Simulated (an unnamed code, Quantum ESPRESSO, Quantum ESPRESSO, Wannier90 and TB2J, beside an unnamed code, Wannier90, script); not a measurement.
**free-standing triangular Pt monolayer, spacing 2.74 A: exchange couplings from Wannier functions**

How far can couplings from a Wannier model of free-standing triangular Pt monolayer, spacing 2.74 A be trusted?

Method: PBE, plane waves, collinear spins, in Quantum ESPRESSO, Wannier90 and TB2J, beside the unnamed code.

### 1. Starting point

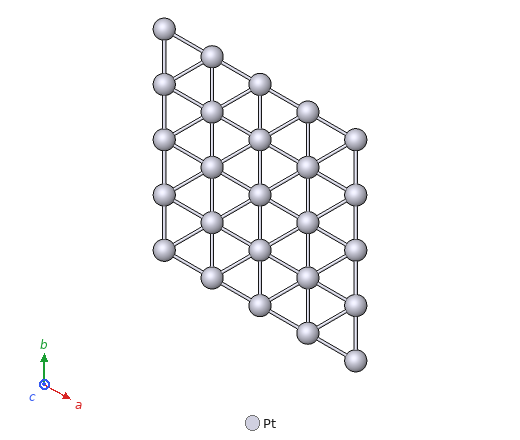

Start, viewed from above; platinum light grey. 4×4×1 cells are drawn. Some periodic images of atoms are drawn too.

The cell holds 1 atom: 1 Pt. Cell: a = 2.740 Å, b = 2.740 Å, c = 14.000 Å, α = 90.0°, β = 90.0°, γ = 120.0°. model lattice. Vacuum lies along c.

 

### 2. The magnetic state

Isotropic couplings come from the two spin channels of a collinear state, so this run has no spin–orbit coupling. It also sets the energy scale for the windows.

Starting order: parallel moments.

Input file scf.in:

```
&control
  calculation = 'scf', prefix = 'w', outdir = './tmp', pseudo_dir = './pseudo'
/
&system
  ibrav = 0, nat = 1, ntyp = 1
  ecutwfc = 71
  occupations = 'smearing', smearing = 'fd', degauss = 0.003675
  nbnd = 16
  nspin = 2
  starting_magnetization(1) = 0.050
/
&electrons
  conv_thr = 1e-09, mixing_beta = 0.4, mixing_mode = 'plain', electron_maxstep = 100
/
CELL_PARAMETERS angstrom
 2.74000000 0.00000000 0.00000000
 -1.37000000 2.37291000 0.00000000
 0.00000000 0.00000000 14.00000000
ATOMIC_SPECIES
 Pt 1.0 Pt.upf
ATOMIC_POSITIONS crystal
 Pt 0.00000000 0.00000000 0.50000000
K_POINTS automatic
 9 9 1 0 0 0
```

Started as:

```console
> OMP_NUM_THREADS=1 mpirun -n 2 pw.x -nk 2 -in scf.in > scf.out
```

The log of the run:

```text
[excerpt: banner, timings and solver notes left out]
Program PWSCF v.7.5 starts
     bravais-lattice index     =            0
     lattice parameter (alat)  =       5.1778  a.u.
     unit-cell volume          =     614.2660 (a.u.)^3
     number of atoms/cell      =            1
     number of atomic types    =            1
     number of electrons       =        18.00
     number of Kohn-Sham states=           16
     kinetic-energy cutoff     =      71.0000  Ry
     charge density cutoff     =     284.0000  Ry
     scf convergence threshold =      1.0E-09
     mixing beta               =       0.4000
     number of iterations used =            8  plain     mixing
     Exchange-correlation= PBE
                           (   1   4   3   4   0   0   0)
     celldm(1)=   5.177850  celldm(2)=   0.000000  celldm(3)=   0.000000
     celldm(4)=   0.000000  celldm(5)=   0.000000  celldm(6)=   0.000000
     crystal axes: (cart. coord. in units of alat)
               a(1) = (   1.000000   0.000000   0.000000 )
               a(2) = (  -0.500000   0.866026   0.000000 )
               a(3) = (   0.000000   0.000000   5.109489 )
     reciprocal axes: (cart. coord. in units 2 pi/alat)
               b(1) = (  1.000000  0.577350 -0.000000 )
               b(2) = (  0.000000  1.154700  0.000000 )
               b(3) = (  0.000000 -0.000000  0.195714 )
     PseudoPot. # 1 for Pt read from file:
     ./pseudo/Pt.upf
     Pseudo is Norm-conserving + core correction, Zval = 18.0
     Generated using ONCVPSP code by D. R. Hamann
     atomic species   valence    mass     pseudopotential
     Pt               18.00     1.00000     Pt( 1.00)
     Starting magnetic structure
     atomic species   magnetization
     Pt              0.050
     24 Sym. Ops., with inversion, found
   Cartesian axes
     site n.     atom                  positions (alat units)
         1        Pt     tau(   1) = (   0.0000000   0.0000000   2.5547445  )
     number of k points=    12  Fermi-Dirac smearing, width (Ry)=  0.0037
                       cart. coord. in units 2pi/alat
        k(    1) = (   0.0000000   0.0000000   0.0000000), wk =   0.0123457
        k(    2) = (   0.0000000   0.1283000   0.0000000), wk =   0.0740741
        k(    3) = (   0.0000000   0.2566001   0.0000000), wk =   0.0740741
        k(    4) = (   0.0000000   0.3849001   0.0000000), wk =   0.0740741
        k(    5) = (   0.0000000   0.5132002   0.0000000), wk =   0.0740741
        k(    6) = (   0.1111111   0.1924501   0.0000000), wk =   0.0740741
[... cut ...]
   -99.2605 -53.5102 -53.4183 -52.8717  -6.9587  -4.7320  -3.0441  -2.9564
    -2.9407  -1.6131   2.5324   5.4184   6.5648   7.0062   9.9829  10.7589
          k = 0.1111 0.3208 0.0000 (  6206 PWs)   bands (ev):
   -99.2522 -53.6287 -53.4602 -52.8552  -6.0394  -4.5514  -3.7834  -2.5071
    -1.9297  -1.5492   4.1696   6.6828   7.9709   8.2358  11.4125  11.8568
          k = 0.1111 0.4491 0.0000 (  6226 PWs)   bands (ev):
   -99.2449 -53.7311 -53.4973 -52.8410  -6.3123  -4.3392  -2.7911  -2.2055
    -2.0715   0.5413   6.0921   8.0126   8.5933   9.8737  10.0897  12.4329
          k = 0.1111 0.5774 0.0000 (  6219 PWs)   bands (ev):
   -99.2419 -53.7710 -53.5120 -52.8353  -6.4829  -4.5321  -2.3129  -2.0342
    -1.6859   2.6302   4.9943   7.4638  10.4437  10.8944  11.3318  12.4003
          k = 0.2222 0.3849 0.0000 (  6229 PWs)   bands (ev):
   -99.2454 -53.6944 -53.5247 -52.8420  -5.2487  -4.5161  -4.1078  -2.4818
    -2.1577   0.7445   5.9443   8.2763   9.5654   9.6600   9.7997  12.0865
          k = 0.2222 0.5132 0.0000 (  6235 PWs)   bands (ev):
   -99.2410 -53.7255 -53.5782 -52.8334  -5.4177  -4.1938  -3.3954  -2.9367
    -2.0008   3.4120   6.2936   7.9762  10.1984  10.5681  11.3749  12.0028
          k = 0.3333 0.5774 0.0000 (  6195 PWs)   bands (ev):
   -99.2394 -53.6665 -53.6665 -52.8302  -4.2983  -4.2983  -3.6863  -3.6863
    -1.9987   4.7885   7.1458   7.1458   9.4180  11.9906  11.9906  13.1372
     the Fermi energy is    -1.7917 ev
!    total energy              =    -261.10689417 Ry
     estimated scf accuracy    <          3.6E-10 Ry
     smearing contrib. (-TS)   =      -0.00152944 Ry
     internal energy E=F+TS    =    -261.10536473 Ry
     The total energy is F=E-TS. E is the sum of the following terms:
     one-electron contribution =    -666.26723685 Ry
     hartree contribution      =     329.54420235 Ry
     xc contribution           =     -47.33875131 Ry
     ewald contribution        =     122.95642108 Ry
     total magnetization       =     0.36 Bohr mag/cell
     absolute magnetization    =     0.36 Bohr mag/cell
     convergence has been achieved in  13 iterations
     XML data file, charge density, pseudopotentials, collected wavefunctions
     Called by init_run:
     Called by electrons:
     Called by c_bands:
     Called by *egterg:
     Called by h_psi:
                                        0.00s GPU  (     587 calls)
     General routines
     Parallel routines
=------------------------------------------------------------------------------=
   JOB DONE.
=------------------------------------------------------------------------------=
=------------------------------------------------------------------------------=
   JOB DONE.
=------------------------------------------------------------------------------=
```

It took 20 s on 2 MPI ranks of Arm Neoverse V2, shared host; 41 s of CPU time.

Numbers from this step:

| Item | Value |
| --- | --- |
| Fermi energy | -1.792 eV |
| magnetization | 0.36 μB |
| absolute magnetization | 0.36 μB |

Spin moment in the sphere by atom:

| atom | spin moment in the sphere (μB) |
| --- | --- |
| Pt1 | 0.338 |

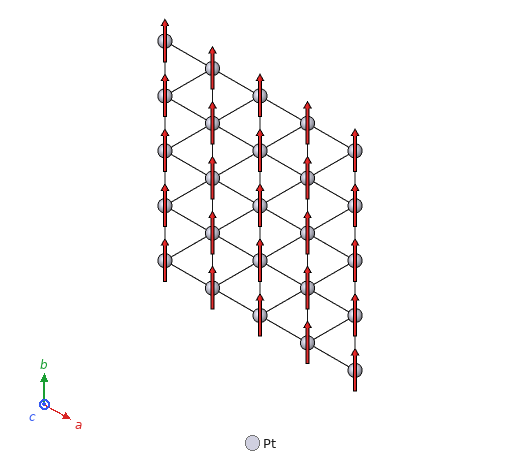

Spin moment in the sphere as arrows, the longest 0.338 μB. Up and down stand for the sign. Arrows give size and sign along the axis of quantisation, drawn up and down the page. 4×4×1 cells are drawn. Some periodic images of atoms are drawn too.

The run ends ferromagnetic, in the typed pattern.

### 3. Non-self-consistent run

This interface needs every point of a uniform mesh, without symmetry, and many empty states for the outer window.

Input file nscf.in:

```
&control
  calculation = 'nscf', prefix = 'w', outdir = './tmp', pseudo_dir = './pseudo', verbosity = 'low'
/
&system
  ibrav = 0, nat = 1, ntyp = 1
  ecutwfc = 71
  occupations = 'smearing', smearing = 'fd', degauss = 0.003675
  nbnd = 45
  nspin = 2
  starting_magnetization(1) = 0.050
  nosym = .true., noinv = .true.
/
&electrons
  conv_thr = 1e-09, mixing_beta = 0.4, mixing_mode = 'plain', electron_maxstep = 100, diago_full_acc = .true.
/
CELL_PARAMETERS angstrom
 2.74000000 0.00000000 0.00000000
 -1.37000000 2.37291000 0.00000000
 0.00000000 0.00000000 14.00000000
ATOMIC_SPECIES
 Pt 1.0 Pt.upf
ATOMIC_POSITIONS crystal
 Pt 0.00000000 0.00000000 0.50000000
K_POINTS crystal
36
 0.0000000000 0.0000000000 0.0000000000 0.02777778
 0.0000000000 0.1666666667 0.0000000000 0.02777778
 0.0000000000 0.3333333333 0.0000000000 0.02777778
 ... (the rest of the uniform mesh)
```

Started as:

```console
> OMP_NUM_THREADS=1 mpirun -n 2 pw.x -nk 2 -in nscf.in > nscf.out
```

The log of the run:

```text
[excerpt: banner, timings and solver notes left out]
[banner, memory and clock lines left out]
     bravais-lattice index     =            0
     lattice parameter (alat)  =       5.1778  a.u.
     unit-cell volume          =     614.2660 (a.u.)^3
     number of atoms/cell      =            1
     number of atomic types    =            1
     number of electrons       =        18.00
     number of Kohn-Sham states=           45
     kinetic-energy cutoff     =      71.0000  Ry
     charge density cutoff     =     284.0000  Ry
[...]
-1.9739  -1.5142   4.1000   6.6047   7.8929   8.1601  11.3463  11.8003
    13.2376  14.6324  16.4659  16.5319  16.9638  17.8117  19.9001  19.9411
    20.9067  21.2547  21.2699  21.4570  22.6279  23.1246  23.2108  24.0105
    25.1947  25.2522  25.2644  26.9737  28.4369  28.4999  29.5314  29.7764
    30.3359  31.5497  31.5805  31.6775  32.2557
     the Fermi energy is    -1.7911 ev
     (compare with:    -1.7917 eV, computed in scf)
     XML data file, pseudopotentials, collected wavefunctions
                                        0.00s GPU  (    1553 calls)
                                        0.00s GPU  (    1553 calls)
```

Elapsed: 2.1 min, on 2 MPI ranks; 4.1 min of CPU time.

### 4. The interface to Wannier90, spin up

Overlaps and projections are written for Wannier90; the same call with spin_component = 'down' serves the other channel.

Input file pw2wan.in:

```
&inputpp
  outdir = './tmp', prefix = 'w', seedname = 'w_up'
  write_mmn = .true., write_amn = .true., spin_component = 'up'
/
```

Started as:

```console
> OMP_NUM_THREADS=1 mpirun -n 2 pw2wannier90.x -in pw2wan.in > pw2wannier90_up.out
```

The log of the run:

```text
[excerpt: banner, timings and solver notes left out]
[banner, memory and clock lines left out]
     Reading nscf_save data
     ./tmp/w.save/
     IMPORTANT: XC functional enforced from input :
     Exchange-correlation= PBE
                           (   1   4   3   4   0   0   0)
     Any further DFT definition will be discarded
     Please, verify this is what you really want
     Reading collected, re-writing distributed wavefunctions
      Spin CASE ( up )
  Wannier mode is: standalone
  -----------------
  *** Reading nnkp
  -----------------
[...]
0.000000    0.000000    2.554745  1  2  1    1.000000
[... cut ...]
  Reading data about k-point neighbours
  All neighbours are found
  Opening pp-files
  *** Compute  A projections
  Number of local k points =       72
      71      72
  AMN calculated
  ---------------
  *** Compute  M
  ---------------
  Number of local k points =       72
      71      72
  MMN calculated
  *** Orbital terms are not computed
  *** SHC terms are not computed
  ----------------
  *** Write bands
  ----------------
  *** Plot info is not printed
  *** Parity info is not printed
  ------------
  *** Stop pp
  ------------
     Internal routines:
     Internal routines:
```

Wall time 16 s (2 MPI ranks).

### 5. Wannier90, spin up

The subspace is chosen for smoothness across the zone with the frozen states kept; with no localisation steps the functions are the projections of the trial orbitals on that subspace.

Input file w_up.win:

```
num_wann = 9
num_bands = 41
exclude_bands = 1-4
dis_win_max = 30.22
dis_froz_max = 1.21
dis_num_iter = 200
dis_conv_tol = 1e-7
dis_mix_ratio = 0.8
num_iter = 0
conv_tol = 1e-6
conv_window = 4
num_print_cycles = 50
guiding_centres = true
write_hr = true
write_xyz = true
begin projections
f=0.000000,0.000000,0.500000:s;p;d
end projections
begin unit_cell_cart
ang
 2.74000000 0.00000000 0.00000000
 -1.37000000 2.37291000 0.00000000
 0.00000000 0.00000000 14.00000000
end unit_cell_cart
begin atoms_frac
Pt 0.00000000 0.00000000 0.50000000
end atoms_frac
mp_grid = 6 6 1
begin kpoints
 0.0000000000 0.0000000000 0.0000000000
 0.0000000000 0.1666666667 0.0000000000
 0.0000000000 0.3333333333 0.0000000000
 ... (the rest of the uniform mesh)
end kpoints
```

Started as:

```console
> OMP_NUM_THREADS=1 mpirun -n 2 wannier90.x w_up > wannier90_up.out
```

The log of the run:

```text
[excerpt: banners, tables of k-points and intermediate centres left out]
                                    SYSTEM
                                    ------
                              Lattice Vectors (Ang)
                    a_1     2.740000   0.000000   0.000000
                    a_2    -1.370000   2.372910   0.000000
                    a_3     0.000000   0.000000  14.000000
                   Unit Cell Volume:      91.02483  (Ang^3)
                        Reciprocal-Space Vectors (Ang^-1)
                    b_1     2.293133   1.323941  -0.000000
[...]
 All done: wannier90 exiting
```

Hardware: 2 MPI ranks.

Numbers from this step:

| Item | Value |
| --- | --- |
| gauge-invariant spread | 8.092 Å² |
| diagonal spread | 0 Å² |
| off-diagonal spread | 5.365 Å² |
| total spread | 13.46 Å² |

Interpolated by postw90 (geninterp) along a path through the zone, the model misses the run's bands near the Fermi energy by 14 meV r.m.s. (70 meV at most).

### 6. Wannier90, spin down

w_dn.win is the same file as w_up.win; the overlaps are those of the other spin channel.

Started as:

```console
> OMP_NUM_THREADS=1 mpirun -n 2 wannier90.x w_dn > wannier90_dn.out
```

The log of the run:

```text
[excerpt: banners, tables of k-points and intermediate centres left out]
                                    SYSTEM
                                    ------
                              Lattice Vectors (Ang)
                    a_1     2.740000   0.000000   0.000000
                    a_2    -1.370000   2.372910   0.000000
                    a_3     0.000000   0.000000  14.000000
                   Unit Cell Volume:      91.02483  (Ang^3)
                        Reciprocal-Space Vectors (Ang^-1)
                    b_1     2.293133   1.323941  -0.000000
[...]
 All done: wannier90 exiting
```

This step gave:

- gauge-invariant spread: 8.132 Å²
- diagonal spread: 0 Å²
- off-diagonal spread: 5.429 Å²
- total spread: 13.56 Å²

Interpolated by postw90 (geninterp) along a path through the zone, the model misses the run's bands near the Fermi energy by 14 meV r.m.s. (73 meV at most).

(Continued in part 2 of 2.)

[Logs and program files are shortened in this print: banners, set-up blocks, solver, clock and traceback lines can be left out without a mark of their own.]

[Logs are printed without paths, hosts, clocks, repeated set-up lines and the standing remarks that a program may print on its own settings, such as how far it seeks lower states.]

[Hosts, paths, dates, database ids (printed as entryN), source tags and the programs' standing remarks are cut or masked in the printed files.]

[Where a cell is said to come from a database of computed structures, the database is the Materials Project.]

[Lattice constants of own cells that a recipe calls measured were typed without a cited source.]
